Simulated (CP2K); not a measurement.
# SbNH4 (SMILES [NH2][SbH2]): RPA@CAM-B3LYP/x2c-SVPall (ZORA, density fitting, lebedev grid 110, minimax 1, ngrids 5, quadrature points 12)

Aim: the energy change on altering one bond length of SbNH4 at RPA@CAM-B3LYP/x2c-SVPall (ZORA, density fitting, lebedev grid 110, minimax 1, ngrids 5, quadrature points 12), from 2 runs. 

The calculation is run with CP2K 2026.2.

### 1 The system as given

SbNH4: 6 atoms, total charge 0, spin state singlet. As SMILES, `[NH2][SbH2]`. Geometry: a GFN2-xTB relaxation, a rough one for these elements and not checked as a minimum. This is one conformer, not always the lowest.

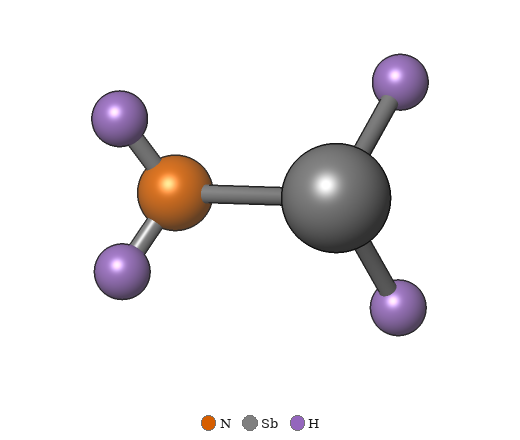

The structure, seen from a chosen angle (nitrogen orange, antimony grey, hydrogen purple).

### 2 The energy at RPA@CAM-B3LYP/x2c-SVPall (ZORA, density fitting, lebedev grid 110, minimax 1, ngrids 5, quadrature points 12)

File molecule.inp:

```
&GLOBAL
   PROJECT_NAME molecule
   RUN_TYPE ENERGY
   PRINT_LEVEL MEDIUM
&END GLOBAL
&FORCE_EVAL
   METHOD QS
   &DFT
      BASIS_SET_FILE_NAME ./x2c_svpall.basis
      POTENTIAL_FILE_NAME POTENTIAL
      AUTO_BASIS RI_AUX LARGE
      SORT_BASIS EXP
      ! Quickstep
      &QS
         METHOD GAPW
         EPS_DEFAULT 1.0E-10
      &END QS
      &MGRID
         CUTOFF 250
         REL_CUTOFF 60
         NGRIDS 5
      &END MGRID
      &POISSON
         PERIODIC NONE
         POISSON_SOLVER MULTIPOLE
      &END POISSON
      &SCF
         SCF_GUESS ATOMIC
         EPS_SCF 5.0E-07
         MAX_SCF 100
         ADDED_MOS 5
         &DIAGONALIZATION
            ALGORITHM STANDARD
         &END DIAGONALIZATION
         &MIXING
            METHOD DIRECT_P_MIXING
            ALPHA 0.4
         &END MIXING
      &END SCF
      &XC
         &XC_FUNCTIONAL
            &HYB_GGA_XC_CAM_B3LYP
            &END HYB_GGA_XC_CAM_B3LYP
         &END XC_FUNCTIONAL
         ! exact exchange
         &HF
            FRACTION 1.0
            &SCREENING
               EPS_SCHWARZ 1.0E-09
            &END SCREENING
            &INTERACTION_POTENTIAL
               POTENTIAL_TYPE MIX_CL
               SCALE_COULOMB 0.19
               SCALE_LONGRANGE 0.46
               OMEGA 0.33
            &END INTERACTION_POTENTIAL
            &MEMORY
               MAX_MEMORY 1050
            &END MEMORY
         &END HF
         &WF_CORRELATION
            &RI_RPA
               QUADRATURE_POINTS 12
               MINIMAX_QUADRATURE T
               &HF
                  FRACTION 1
                  &SCREENING
                     EPS_SCHWARZ 1.0E-09
                  &END SCREENING
                  &MEMORY
                     MAX_MEMORY 1050
                  &END MEMORY
               &END HF
            &END RI_RPA
            MEMORY 900
            &INTEGRALS
               ERI_METHOD OS
            &END INTEGRALS
            &LOW_SCALING
            &END LOW_SCALING
         &END WF_CORRELATION
      &END XC
      &RELATIVISTIC
         METHOD ZORA
         ZORA_TYPE MP
         TRANSFORMATION ATOM
         POTENTIAL FULL
      &END RELATIVISTIC
      ! extra output
      &PRINT
         &MOMENTS
            PERIODIC F
            REFERENCE COM
            MAX_MOMENT 1
         &END MOMENTS
         &MO ON
            ENERGIES T
            OCCUPATION_NUMBERS T
            NDIGITS 6
            &EACH
               QS_SCF 0
            &END EACH
            ADD_LAST NUMERIC
         &END MO
         &HIRSHFELD OFF
         &END HIRSHFELD
      &END PRINT
   &END DFT
   &SUBSYS
      &CELL
         ABC 8.2 10 9.4
         PERIODIC NONE
      &END CELL
      &COORD
         N     -0.217220    -0.902860     0.041430
         Sb     0.737770     0.898520     0.033060
         H      0.125570    -1.483960    -0.715420
         H     -0.002470    -1.411870     0.891550
         H     -0.187150     1.370540    -1.302940
         H     -0.456510     1.529650     1.052310
      &END COORD
      &TOPOLOGY
         &CENTER_COORDINATES
         &END CENTER_COORDINATES
      &END TOPOLOGY
      &KIND N
         BASIS_SET x2c-SVPall
         POTENTIAL ALL
         LEBEDEV_GRID 110
         RADIAL_GRID 150
      &END KIND
      &KIND Sb
         BASIS_SET x2c-SVPall
         POTENTIAL ALL
         LEBEDEV_GRID 110
         RADIAL_GRID 150
         &POTENTIAL
            10 21 20
            0.50000000 0
         &END POTENTIAL
      &END KIND
      &KIND H
         BASIS_SET x2c-SVPall
         POTENTIAL ALL
         LEBEDEV_GRID 110
         RADIAL_GRID 150
      &END KIND
   &END SUBSYS
&END FORCE_EVAL
```

Run with:

```bash
$ OMP_NUM_THREADS=1 cp2k.psmp -i molecule.inp -o molecule.out
```

The log of the run, shortened:

```text
CP2K| version string:                                       CP2K version 2026.2
[...]
 GLOBAL| Method name                                                        CP2K
[...]
 GLOBAL| Run type                                                         ENERGY
[...]
 DFT| Spin restricted Kohn-Sham (RKS) calculation                            RKS
 DFT| Multiplicity                                                             1
[...]
 DFT| Charge                                                                   0
[...]
 FUNCTIONAL| HYB_GGA_XC_CAM_B3LYP:
[...]
 QS| Method:                                                                GAPW
[...]
 QS| Density cutoff [a.u.]:                                                125.0
[...]
 QS| Relative density cutoff [a.u.]:                                        30.0
[...]
                             - Atoms:                                          6
[...]
                             - Spherical basis functions:                     70
[...]
 Number of electrons:                                                         62
[...]
     1 P_Mix/Diag. 0.40E+00   77.2     1.44051020     -6659.8362692081 -6.66E+03
[...]
    16 DIIS/Diag.  0.16E-06    1.0     0.00000026     -6660.3792497582  6.37E-12
  *** SCF run converged in    16 steps ***
[...]
  Overlap energy of the core charge distribution:               0.00000046410139
  Self energy of the core charge distribution:              -1520.89857938637647
  Core Hamiltonian energy:                                  -5798.45045517685776
  Hartree energy:                                             319.82416796002889
  Exchange-correlation energy:                                -18.69962734058172
  Hartree-Fock Exchange energy:                               -38.77273002804580
[...]
                     Mulliken Population Analysis
 #  Atom  Element  Kind  Atomic population                           Net charge
       1     N        1          7.440049                             -0.440049
       2     Sb       2         50.578549                              0.421451
       3     H        3          0.892389                              0.107611
       4     H        3          0.892888                              0.107112
       5     H        3          1.098464                             -0.098464
       6     H        3          1.097661                             -0.097661
 # Total charge                             62.000000                 -0.000000
[...]
  Dipole moment [Debye]
    X=  0.1520349E+01 Y= -0.5471237E+00 Z=  0.1583542E+00  Total=      1.6235398
[...]
 ENERGY| Total FORCE_EVAL ( QS ) energy [hartree]          -6657.290824801242707
[...]
```

Wall time 3 min (1 thread of Arm Neoverse V2, shared host); peak memory 0.59 GiB.

### 3 The distorted shape

File job.inp:

```
&GLOBAL
  PROJECT_NAME job
  RUN_TYPE ENERGY
  PRINT_LEVEL MEDIUM
&END GLOBAL

&FORCE_EVAL
  METHOD Quickstep
  &DFT
    BASIS_SET_FILE_NAME ./x2c_svpall.basis
    POTENTIAL_FILE_NAME POTENTIAL
    AUTO_BASIS RI_AUX LARGE
    SORT_BASIS EXP
    &QS
      METHOD GAPW
      EPS_DEFAULT 1.0E-10
    &END QS
    &MGRID
      CUTOFF 250
      REL_CUTOFF 60
      NGRIDS 5
    &END MGRID
    &POISSON
      PERIODIC NONE
      POISSON_SOLVER MULTIPOLE
    &END POISSON
    &SCF
      SCF_GUESS ATOMIC
      EPS_SCF 5.0E-07
      MAX_SCF 100
      ADDED_MOS 5
      &DIAGONALIZATION
        ALGORITHM STANDARD
      &END DIAGONALIZATION
      &MIXING
        METHOD DIRECT_P_MIXING
        ALPHA 0.4
      &END MIXING
    &END SCF
    &XC
      &XC_FUNCTIONAL
        &HYB_GGA_XC_CAM_B3LYP
        &END HYB_GGA_XC_CAM_B3LYP
      &END XC_FUNCTIONAL
      &HF
        FRACTION 1.0
        &SCREENING
          EPS_SCHWARZ 1.0E-09
        &END SCREENING
        &INTERACTION_POTENTIAL
          POTENTIAL_TYPE MIX_CL
          SCALE_COULOMB 0.19
          SCALE_LONGRANGE 0.46
          OMEGA 0.33
        &END INTERACTION_POTENTIAL
        &MEMORY
          MAX_MEMORY 1050
        &END MEMORY
      &END HF
      &WF_CORRELATION
        &RI_RPA
          QUADRATURE_POINTS 12
          MINIMAX_QUADRATURE T
          &HF
            FRACTION 1
            &SCREENING
              EPS_SCHWARZ 1.0E-09
            &END SCREENING
            &MEMORY
              MAX_MEMORY 1050
            &END MEMORY
          &END HF
        &END RI_RPA
        MEMORY 900
        &INTEGRALS
          ERI_METHOD OS
        &END INTEGRALS
        &LOW_SCALING
        &END LOW_SCALING
      &END WF_CORRELATION
    &END XC
    &RELATIVISTIC
      METHOD ZORA
      ZORA_TYPE MP
      TRANSFORMATION ATOM
      POTENTIAL FULL
    &END RELATIVISTIC
    &PRINT
      &MOMENTS
        PERIODIC F
        REFERENCE COM
        MAX_MOMENT 1
      &END MOMENTS
      &MO ON
        ENERGIES T
        OCCUPATION_NUMBERS T
        NDIGITS 6
        &EACH
          QS_SCF 0
        &END EACH
        ADD_LAST NUMERIC
      &END MO
      &HIRSHFELD OFF
      &END HIRSHFELD
    &END PRINT
  &END DFT
  &SUBSYS
    &CELL
      ABC 8.8 10.3 10.7
      PERIODIC NONE
    &END CELL
    &COORD
      N      0.707709    -1.374884     1.377442
      Sb     1.662699     0.426496     1.369072
      H      1.050499    -1.955984     0.620592
      H      0.922459    -1.883894     2.227562
      H     -0.187150     1.370540    -1.302940
      H      0.468419     1.057626     2.388322
    &END COORD
    &TOPOLOGY
      &CENTER_COORDINATES
      &END CENTER_COORDINATES
    &END TOPOLOGY
    &KIND N
      BASIS_SET x2c-SVPall
      POTENTIAL ALL
      LEBEDEV_GRID 110
      RADIAL_GRID 150
    &END KIND
    &KIND Sb
      BASIS_SET x2c-SVPall
      POTENTIAL ALL
      LEBEDEV_GRID 110
      RADIAL_GRID 150
      &POTENTIAL
        10 21 20
        0.50000000 0
      &END POTENTIAL
    &END KIND
    &KIND H
      BASIS_SET x2c-SVPall
      POTENTIAL ALL
      LEBEDEV_GRID 110
      RADIAL_GRID 150
    &END KIND
  &END SUBSYS
&END FORCE_EVAL
```

Run with:

```bash
$ OMP_NUM_THREADS=1 cp2k.psmp -i job.inp -o job.out
```

The log of the run, shortened:

```text
CP2K| version string:                                       CP2K version 2026.2
[...]
 GLOBAL| Method name                                                        CP2K
[...]
 GLOBAL| Run type                                                         ENERGY
[...]
 GENERATE| WARNING:: No connections detected for Hydrogen - Atom Nr:         5 !
 GENERATE|  Preliminary Number of Bonds generated:                             0
 GENERATE|  Achieved consistency in connectivity generation.
[...]
 DFT| Spin restricted Kohn-Sham (RKS) calculation                            RKS
 DFT| Multiplicity                                                             1
[...]
 DFT| Charge                                                                   0
[...]
 FUNCTIONAL| HYB_GGA_XC_CAM_B3LYP:
[...]
 QS| Method:                                                                GAPW
[...]
 QS| Density cutoff [a.u.]:                                                125.0
[...]
 QS| Relative density cutoff [a.u.]:                                        30.0
[...]
                             - Atoms:                                          6
[...]
                             - Spherical basis functions:                     70
[...]
 Number of electrons:                                                         62
[...]
     1 P_Mix/Diag. 0.40E+00   79.4     1.48457679     -6659.5736033122 -6.66E+03
[...]
    17 DIIS/Diag.  0.22E-06    1.2     0.00000038     -6660.2455439708  1.27E-11
  *** SCF run converged in    17 steps ***
[...]
  Overlap energy of the core charge distribution:               0.00000041802125
  Self energy of the core charge distribution:              -1520.89857938637647
  Core Hamiltonian energy:                                  -5798.66016104351093
  Hartree energy:                                             319.97969377810546
  Exchange-correlation energy:                                -18.59876893122636
  Hartree-Fock Exchange energy:                               -38.70920921203351
[...]
  Dipole moment [Debye]
    X=  0.3168761E+01 Y= -0.1892158E+01 Z=  0.3026464E+01  Total=      4.7729229
[...]
 ENERGY| Total FORCE_EVAL ( QS ) energy [hartree]          -6657.159826294608138
[...]
```

Wall time 3.1 min (1 thread of Arm Neoverse V2, shared host); peak memory 0.68 GiB.

### 4 Outcome

Level: RPA@CAM-B3LYP/x2c-SVPall (ZORA, density fitting, lebedev grid 110, minimax 1, ngrids 5, quadrature points 12).

| quantity | value |
| --- | --- |
| first shape: total energy | -6657.29082 Eh |
| first shape: dipole moment (of the density that the program reports) | 1.62 D |
| first shape: HOMO energy (CAM-B3LYP Kohn–Sham orbitals) | -7.44 eV |
| first shape: LUMO energy (CAM-B3LYP Kohn–Sham orbitals) | 0.86 eV |
| first shape: HOMO–LUMO gap (CAM-B3LYP Kohn–Sham orbitals) | 8.30 eV |
| first shape: RPA correlation energy | -437.5 mEh |
| distorted shape: total energy | -6657.15983 Eh |
| distorted shape: dipole moment (of the density that the program reports) | 4.77 D |
| distorted shape: HOMO energy (CAM-B3LYP Kohn–Sham orbitals) | -6.71 eV |
| distorted shape: LUMO energy (CAM-B3LYP Kohn–Sham orbitals) | -2.61 eV |
| distorted shape: HOMO–LUMO gap (CAM-B3LYP Kohn–Sham orbitals) | 4.10 eV |
| distorted shape: RPA correlation energy | -464.5 mEh |
| energy change with the Sb2–H5 bond stretched from 1.692 to 3.384 Å | 3.565 eV |

One bond (distorted shape) is far stretched, which a spin-restricted single reference describes badly; a broken-symmetry solution may lie lower. With the Sb2–H5 bond stretched from 1.692 to 3.384 Å the energy rises by 3.56 eV (82 kcal/mol). The first shape isn't relaxed at this level, so the change isn't measured from a minimum. A restricted reference can't describe the breaking bond well at this length.
